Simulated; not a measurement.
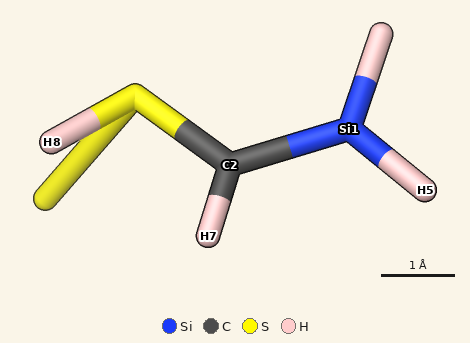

*The starting structure (stick view, seen at a tilt; atoms are numbered from 1 in the order of the input).*

Bond lengths as drawn: C–H 1.09 Å, C–S 1.75 Å, C–Si 1.71 Å, H–S 1.41 Å, H–Si 1.47 Å and S–S 2.18 Å.

CH$_{4}$S$_{2}$Si: molecular dynamics (part 1 of 2)

The run: molecular dynamics of CH$_{4}$S$_{2}$Si. Method and program: UKS BHLYP/def2-SVP.

It belongs to a series of runs on one base structure; here: dynamics from the highest image of the converged band. Figures and captions count atoms from 1; the log counts them from 0 in places.

**The input**
```yaml
crystal:
  periodic: [false, false, false]
  atoms:
    - { symbol: Si, position_ang: [-0.869138, 1.347684, 0.589976] }
    - { symbol: C, position_ang: [0.12535, 0.224845, -0.228877] }
    - { symbol: S, position_ang: [0.713912, -1.261446, 0.480231] }
    - { symbol: S, position_ang: [0.481995, -2.774513, -1.069078] }
    - { symbol: H, position_ang: [-1.298751, 2.588776, -0.064801] }
    - { symbol: H, position_ang: [-1.291411, 1.151868, 1.98247] }
    - { symbol: H, position_ang: [0.404093, 0.368204, -1.269943] }
    - { symbol: H, position_ang: [1.73396, -1.645428, -0.419988] }
magnetization:
  spin_polarized: true
basis:
  gaussian: { orbitals: def2-SVP }
hamiltonian:
  xc: { name: BHLYP }
md:
  timestep: 0.5
  n_steps: 92
  ensemble: nve
  temperature: 300.0
  initial_velocities: maxwell_boltzmann
  seed: 9850
```

Hardware: 2 threads of Arm Neoverse N1, 24 GiB of memory available, shared host.

Launch command:
```bash
dft run input.yaml --threads 2 --pin off --max-ram 3072MiB --backend cpu --events-out ev --progress --plain --runs-dir out
```

**Log**
```
Engine: dft, aarch64-unknown-linux-gnu
Functional definition: BHLYP
  parameter a = 0.5
  exchange = (1 - a)*b88_x + a*exact_x
  correlation = lyp_c
910 factors; integrals over basis functions are off by at most 3.3e-4 eV
mean field evaluation 1: about -30631.5918 eV, gradient 2.6e1 eV
mean field evaluation 2: about -30629.5011 eV, gradient 3.2e1 eV
mean field evaluation 4: about -30635.4758 eV, gradient 1.7e0 eV
mean field evaluation 8: about -30635.5300 eV, gradient 1.5e-1 eV
mean field evaluation 16: about -30635.5302 eV, gradient 1.6e-4 eV
mean field evaluation 32: about -30635.2920 eV, gradient 1.9e0 eV
mean field -30635.53023085 eV, -1125.8349704757 hartree, gradient 2.9e-5 eV, S^2 0.000000; 3 other end points of the search recorded, 0 dependent functions left out
the calculation of the forces begins
reference -30635.53039130 eV, -1125.8349763720 hartree; 28, 28 occupied and 60, 60 virtual orbitals, 910 factors
md step     0: t =     0.00 fs  T =   300.0 K  F+E_penalty+E_count = -30635.53023085 eV  E_kin = 0.232668 eV  conserved = -30635.29756286 eV  (64 SCF iters)
these checks for a lower state are left out or cut short: starts, cluster_reference, orbital_swaps, neighbouring_geometries, increment
910 factors; integrals over basis functions are off by at most 3.4e-4 eV
mean field -30635.52659665 eV, -1125.8348369212 hartree, gradient 1.9e-5 eV, S^2 0.000000; 0 other end points of the search recorded, 0 dependent functions left out
the calculation of the forces begins
reference -30635.52675686 eV, -1125.8348428088 hartree; 28, 28 occupied and 60, 60 virtual orbitals, 910 factors
md step     1: t =     0.50 fs  T =   295.4 K  F+E_penalty+E_count = -30635.52659665 eV  E_kin = 0.229067 eV  conserved = -30635.29752987 eV  (54 SCF iters)
[... from here on the SCF iterations and repeated set-up lines of each step are left out, up to the last step ...]
md step     2: t =     1.00 fs  T =   283.0 K  F+E_penalty+E_count = -30635.51687092 eV  E_kin = 0.219452 eV  conserved = -30635.29741873 eV  (55 SCF iters)
md step     3: t =     1.50 fs  T =   265.1 K  F+E_penalty+E_count = -30635.50284813 eV  E_kin = 0.205600 eV  conserved = -30635.29724809 eV  (52 SCF iters)
md step     4: t =     2.00 fs  T =   245.2 K  F+E_penalty+E_count = -30635.48725265 eV  E_kin = 0.190202 eV  conserved = -30635.29705062 eV  (58 SCF iters)
md step     5: t =     2.50 fs  T =   227.4 K  F+E_penalty+E_count = -30635.47322195 eV  E_kin = 0.176356 eV  conserved = -30635.29686610 eV  (51 SCF iters)
md step     6: t =     3.00 fs  T =   215.3 K  F+E_penalty+E_count = -30635.46368357 eV  E_kin = 0.166953 eV  conserved = -30635.29673048 eV  (52 SCF iters)
md step     7: t =     3.50 fs  T =   211.6 K  F+E_penalty+E_count = -30635.46079426 eV  E_kin = 0.164129 eV  conserved = -30635.29666539 eV  (54 SCF iters)
md step     8: t =     4.00 fs  T =   217.8 K  F+E_penalty+E_count = -30635.46560896 eV  E_kin = 0.168940 eV  conserved = -30635.29666893 eV  (54 SCF iters)
md step     9: t =     4.50 fs  T =   233.9 K  F+E_penalty+E_count = -30635.47809286 eV  E_kin = 0.181374 eV  conserved = -30635.29671922 eV  (52 SCF iters)
md step    10: t =     5.00 fs  T =   258.7 K  F+E_penalty+E_count = -30635.49745661 eV  E_kin = 0.200675 eV  conserved = -30635.29678196 eV  (57 SCF iters)
md step    11: t =     5.50 fs  T =   291.2 K  F+E_penalty+E_count = -30635.52269432 eV  E_kin = 0.225874 eV  conserved = -30635.29682067 eV  (57 SCF iters)
md step    12: t =     6.00 fs  T =   330.5 K  F+E_penalty+E_count = -30635.55315137 eV  E_kin = 0.256343 eV  conserved = -30635.29680853 eV  (56 SCF iters)
md step    13: t =     6.50 fs  T =   376.8 K  F+E_penalty+E_count = -30635.58896062 eV  E_kin = 0.292227 eV  conserved = -30635.29673398 eV  (57 SCF iters)
md step    14: t =     7.00 fs  T =   431.5 K  F+E_penalty+E_count = -30635.63125608 eV  E_kin = 0.334654 eV  conserved = -30635.29660251 eV  (56 SCF iters)
md step    15: t =     7.50 fs  T =   497.3 K  F+E_penalty+E_count = -30635.68212927 eV  E_kin = 0.385691 eV  conserved = -30635.29643813 eV  (56 SCF iters)
md step    16: t =     8.00 fs  T =   577.7 K  F+E_penalty+E_count = -30635.74431486 eV  E_kin = 0.448030 eV  conserved = -30635.29628482 eV  (56 SCF iters)
md step    17: t =     8.50 fs  T =   676.1 K  F+E_penalty+E_count = -30635.82059017 eV  E_kin = 0.524384 eV  conserved = -30635.29620600 eV  (54 SCF iters)
md step    18: t =     9.00 fs  T =   795.1 K  F+E_penalty+E_count = -30635.91289988 eV  E_kin = 0.616627 eV  conserved = -30635.29627306 eV  (59 SCF iters)
md step    19: t =     9.50 fs  T =   934.6 K  F+E_penalty+E_count = -30636.02136404 eV  E_kin = 0.724829 eV  conserved = -30635.29653477 eV  (54 SCF iters)
md step    20: t =    10.00 fs  T =  1091.7 K  F+E_penalty+E_count = -30636.14361962 eV  E_kin = 0.846662 eV  conserved = -30635.29695746 eV  (54 SCF iters)
md step    21: t =    10.50 fs  T =  1260.9 K  F+E_penalty+E_count = -30636.27528399 eV  E_kin = 0.977911 eV  conserved = -30635.29737295 eV  (54 SCF iters)
md step    22: t =    11.00 fs  T =  1437.2 K  F+E_penalty+E_count = -30636.41216937 eV  E_kin = 1.114648 eV  conserved = -30635.29752129 eV  (53 SCF iters)
md step    23: t =    11.50 fs  T =  1619.9 K  F+E_penalty+E_count = -30636.55356010 eV  E_kin = 1.256297 eV  conserved = -30635.29726329 eV  (62 SCF iters)
md step    24: t =    12.00 fs  T =  1813.9 K  F+E_penalty+E_count = -30636.70365069 eV  E_kin = 1.406785 eV  conserved = -30635.29686538 eV  (53 SCF iters)
md step    25: t =    12.50 fs  T =  2025.2 K  F+E_penalty+E_count = -30636.86764781 eV  E_kin = 1.570673 eV  conserved = -30635.29697514 eV  (52 SCF iters)
md step    26: t =    13.00 fs  T =  2250.2 K  F+E_penalty+E_count = -30637.04324880 eV  E_kin = 1.745164 eV  conserved = -30635.29808519 eV  (52 SCF iters)
md step    27: t =    13.50 fs  T =  2468.8 K  F+E_penalty+E_count = -30637.21464439 eV  E_kin = 1.914686 eV  conserved = -30635.29995871 eV  (51 SCF iters)
md step    28: t =    14.00 fs  T =  2648.9 K  F+E_penalty+E_count = -30637.35616110 eV  E_kin = 2.054402 eV  conserved = -30635.30175896 eV  (50 SCF iters)
md step    29: t =    14.50 fs  T =  2760.4 K  F+E_penalty+E_count = -30637.44362790 eV  E_kin = 2.140888 eV  conserved = -30635.30273986 eV  (51 SCF iters)
md step    30: t =    15.00 fs  T =  2787.4 K  F+E_penalty+E_count = -30637.46447760 eV  E_kin = 2.161775 eV  conserved = -30635.30270217 eV  (52 SCF iters)
md step    31: t =    15.50 fs  T =  2731.7 K  F+E_penalty+E_count = -30637.42051089 eV  E_kin = 2.118607 eV  conserved = -30635.30190355 eV  (53 SCF iters)
md step    32: t =    16.00 fs  T =  2609.2 K  F+E_penalty+E_count = -30637.32431926 eV  E_kin = 2.023571 eV  conserved = -30635.30074816 eV  (53 SCF iters)
md step    33: t =    16.50 fs  T =  2442.1 K  F+E_penalty+E_count = -30637.19352999 eV  E_kin = 1.893958 eV  conserved = -30635.29957156 eV  (51 SCF iters)
md step    34: t =    17.00 fs  T =  2253.0 K  F+E_penalty+E_count = -30637.04593227 eV  E_kin = 1.747356 eV  conserved = -30635.29857610 eV  (53 SCF iters)
md step    35: t =    17.50 fs  T =  2061.3 K  F+E_penalty+E_count = -30636.89649824 eV  E_kin = 1.598652 eV  conserved = -30635.29784661 eV  (53 SCF iters)
md step    36: t =    18.00 fs  T =  1880.9 K  F+E_penalty+E_count = -30636.75612398 eV  E_kin = 1.458738 eV  conserved = -30635.29738579 eV  (52 SCF iters)
md step    37: t =    18.50 fs  T =  1720.6 K  F+E_penalty+E_count = -30636.63158537 eV  E_kin = 1.334437 eV  conserved = -30635.29714839 eV  (55 SCF iters)
md step    38: t =    19.00 fs  T =  1584.9 K  F+E_penalty+E_count = -30636.52622649 eV  E_kin = 1.229158 eV  conserved = -30635.29706890 eV  (53 SCF iters)
md step    39: t =    19.50 fs  T =  1474.9 K  F+E_penalty+E_count = -30636.44097802 eV  E_kin = 1.143900 eV  conserved = -30635.29707808 eV  (48 SCF iters)
md step    40: t =    20.00 fs  T =  1390.3 K  F+E_penalty+E_count = -30636.37540399 eV  E_kin = 1.078280 eV  conserved = -30635.29712366 eV  (57 SCF iters)
md step    41: t =    20.50 fs  T =  1329.8 K  F+E_penalty+E_count = -30636.32852218 eV  E_kin = 1.031347 eV  conserved = -30635.29717539 eV  (52 SCF iters)
md step    42: t =    21.00 fs  T =  1292.0 K  F+E_penalty+E_count = -30636.29928013 eV  E_kin = 1.002052 eV  conserved = -30635.29722804 eV  (60 SCF iters)
md step    43: t =    21.50 fs  T =  1275.7 K  F+E_penalty+E_count = -30636.28664917 eV  E_kin = 0.989350 eV  conserved = -30635.29729898 eV  (59 SCF iters)
md step    44: t =    22.00 fs  T =  1279.0 K  F+E_penalty+E_count = -30636.28936819 eV  E_kin = 0.991944 eV  conserved = -30635.29742453 eV  (61 SCF iters)
md step    45: t =    22.50 fs  T =  1299.4 K  F+E_penalty+E_count = -30636.30540100 eV  E_kin = 1.007744 eV  conserved = -30635.29765689 eV  (51 SCF iters)
md step    46: t =    23.00 fs  T =  1332.1 K  F+E_penalty+E_count = -30636.33116853 eV  E_kin = 1.033110 eV  conserved = -30635.29805850 eV  (40 SCF iters)
md step    47: t =    23.50 fs  T =  1369.2 K  F+E_penalty+E_count = -30636.36062990 eV  E_kin = 1.061930 eV  conserved = -30635.29870033 eV  (52 SCF iters)
md step    48: t =    24.00 fs  T =  1398.6 K  F+E_penalty+E_count = -30636.38432740 eV  E_kin = 1.084690 eV  conserved = -30635.29963707 eV  (41 SCF iters)
md step    49: t =    24.50 fs  T =  1402.8 K  F+E_penalty+E_count = -30636.38877621 eV  E_kin = 1.087922 eV  conserved = -30635.30085429 eV  (40 SCF iters)
md step    50: t =    25.00 fs  T =  1360.2 K  F+E_penalty+E_count = -30636.35706067 eV  E_kin = 1.054900 eV  conserved = -30635.30216023 eV  (65 SCF iters)
md step    51: t =    25.50 fs  T =  1249.7 K  F+E_penalty+E_count = -30636.27222811 eV  E_kin = 0.969180 eV  conserved = -30635.30304793 eV  (63 SCF iters)
md step    52: t =    26.00 fs  T =  1060.7 K  F+E_penalty+E_count = -30636.12530708 eV  E_kin = 0.822634 eV  conserved = -30635.30267292 eV  (63 SCF iters)
md step    53: t =    26.50 fs  T =   808.8 K  F+E_penalty+E_count = -30635.92760722 eV  E_kin = 0.627311 eV  conserved = -30635.30029606 eV  (63 SCF iters)
md step    54: t =    27.00 fs  T =   546.5 K  F+E_penalty+E_count = -30635.72014691 eV  E_kin = 0.423838 eV  conserved = -30635.29630880 eV  (66 SCF iters)
md step    55: t =    27.50 fs  T =   351.8 K  F+E_penalty+E_count = -30635.56569554 eV  E_kin = 0.272812 eV  conserved = -30635.29288339 eV  (64 SCF iters)
md step    56: t =    28.00 fs  T =   288.4 K  F+E_penalty+E_count = -30635.51621682 eV  E_kin = 0.223689 eV  conserved = -30635.29252760 eV  (56 SCF iters)
md step    57: t =    28.50 fs  T =   363.3 K  F+E_penalty+E_count = -30635.57719139 eV  E_kin = 0.281766 eV  conserved = -30635.29542517 eV  (64 SCF iters)
md step    58: t =    29.00 fs  T =   522.9 K  F+E_penalty+E_count = -30635.70480463 eV  E_kin = 0.405571 eV  conserved = -30635.29923331 eV  (61 SCF iters)
md step    59: t =    29.50 fs  T =   692.7 K  F+E_penalty+E_count = -30635.83891045 eV  E_kin = 0.537266 eV  conserved = -30635.30164444 eV  (62 SCF iters)
md step    60: t =    30.00 fs  T =   819.3 K  F+E_penalty+E_count = -30635.93746368 eV  E_kin = 0.635387 eV  conserved = -30635.30207659 eV  (46 SCF iters)
md step    61: t =    30.50 fs  T =   884.9 K  F+E_penalty+E_count = -30635.98751091 eV  E_kin = 0.686315 eV  conserved = -30635.30119584 eV  (45 SCF iters)
md step    62: t =    31.00 fs  T =   899.1 K  F+E_penalty+E_count = -30635.99719495 eV  E_kin = 0.697327 eV  conserved = -30635.29986750 eV  (43 SCF iters)
md step    63: t =    31.50 fs  T =   882.8 K  F+E_penalty+E_count = -30635.98331605 eV  E_kin = 0.684670 eV  conserved = -30635.29864565 eV  (43 SCF iters)
md step    64: t =    32.00 fs  T =   857.3 K  F+E_penalty+E_count = -30635.96261423 eV  E_kin = 0.664860 eV  conserved = -30635.29775425 eV  (65 SCF iters)
md step    65: t =    32.50 fs  T =   838.9 K  F+E_penalty+E_count = -30635.94781924 eV  E_kin = 0.650607 eV  conserved = -30635.29721198 eV  (60 SCF iters)
md step    66: t =    33.00 fs  T =   838.0 K  F+E_penalty+E_count = -30635.94688344 eV  E_kin = 0.649935 eV  conserved = -30635.29694843 eV  (75 SCF iters)
md step    67: t =    33.50 fs  T =   859.9 K  F+E_penalty+E_count = -30635.96376423 eV  E_kin = 0.666897 eV  conserved = -30635.29686692 eV  (48 SCF iters)
md step    68: t =    34.00 fs  T =   906.3 K  F+E_penalty+E_count = -30635.99973712 eV  E_kin = 0.702858 eV  conserved = -30635.29687924 eV  (61 SCF iters)
md step    69: t =    34.50 fs  T =   977.0 K  F+E_penalty+E_count = -30636.05467351 eV  E_kin = 0.757753 eV  conserved = -30635.29692034 eV  (60 SCF iters)
md step    70: t =    35.00 fs  T =  1071.5 K  F+E_penalty+E_count = -30636.12800735 eV  E_kin = 0.831051 eV  conserved = -30635.29695631 eV  (48 SCF iters)
md step    71: t =    35.50 fs  T =  1189.2 K  F+E_penalty+E_count = -30636.21926738 eV  E_kin = 0.922286 eV  conserved = -30635.29698094 eV  (58 SCF iters)
md step    72: t =    36.00 fs  T =  1329.6 K  F+E_penalty+E_count = -30636.32817698 eV  E_kin = 1.031164 eV  conserved = -30635.29701346 eV  (56 SCF iters)
md step    73: t =    36.50 fs  T =  1492.2 K  F+E_penalty+E_count = -30636.45437171 eV  E_kin = 1.157280 eV  conserved = -30635.29709144 eV  (53 SCF iters)
md step    74: t =    37.00 fs  T =  1675.6 K  F+E_penalty+E_count = -30636.59682652 eV  E_kin = 1.299565 eV  conserved = -30635.29726136 eV  (56 SCF iters)
md step    75: t =    37.50 fs  T =  1876.8 K  F+E_penalty+E_count = -30636.75311139 eV  E_kin = 1.455536 eV  conserved = -30635.29757505 eV  (53 SCF iters)
md step    76: t =    38.00 fs  T =  2089.5 K  F+E_penalty+E_count = -30636.91860231 eV  E_kin = 1.620532 eV  conserved = -30635.29807020 eV  (51 SCF iters)
md step    77: t =    38.50 fs  T =  2304.3 K  F+E_penalty+E_count = -30637.08588261 eV  E_kin = 1.787130 eV  conserved = -30635.29875238 eV  (51 SCF iters)
md step    78: t =    39.00 fs  T =  2508.0 K  F+E_penalty+E_count = -30637.24463520 eV  E_kin = 1.945070 eV  conserved = -30635.29956486 eV  (51 SCF iters)
md step    79: t =    39.50 fs  T =  2684.6 K  F+E_penalty+E_count = -30637.38243539 eV  E_kin = 2.082068 eV  conserved = -30635.30036718 eV  (51 SCF iters)
md step    80: t =    40.00 fs  T =  2818.4 K  F+E_penalty+E_count = -30637.48676549 eV  E_kin = 2.185825 eV  conserved = -30635.30094015 eV  (50 SCF iters)
md step    81: t =    40.50 fs  T =  2897.4 K  F+E_penalty+E_count = -30637.54813569 eV  E_kin = 2.247076 eV  conserved = -30635.30105981 eV  (49 SCF iters)
md step    82: t =    41.00 fs  T =  2917.4 K  F+E_penalty+E_count = -30637.56324700 eV  E_kin = 2.262594 eV  conserved = -30635.30065287 eV  (53 SCF iters)
md step    83: t =    41.50 fs  T =  2883.3 K  F+E_penalty+E_count = -30637.53612771 eV  E_kin = 2.236199 eV  conserved = -30635.29992877 eV  (51 SCF iters)
md step    84: t =    42.00 fs  T =  2806.0 K  F+E_penalty+E_count = -30637.47550599 eV  E_kin = 2.176190 eV  conserved = -30635.29931642 eV  (50 SCF iters)
md step    85: t =    42.50 fs  T =  2695.0 K  F+E_penalty+E_count = -30637.38930068 eV  E_kin = 2.090152 eV  conserved = -30635.29914862 eV  (54 SCF iters)
```

Cost: the BHLYP/def2-SVP dynamics run behind this (8 atoms in its input) took 11 min on 2 threads of Arm Neoverse N1. The machine was shared, so the time is rough. The program was a development build.
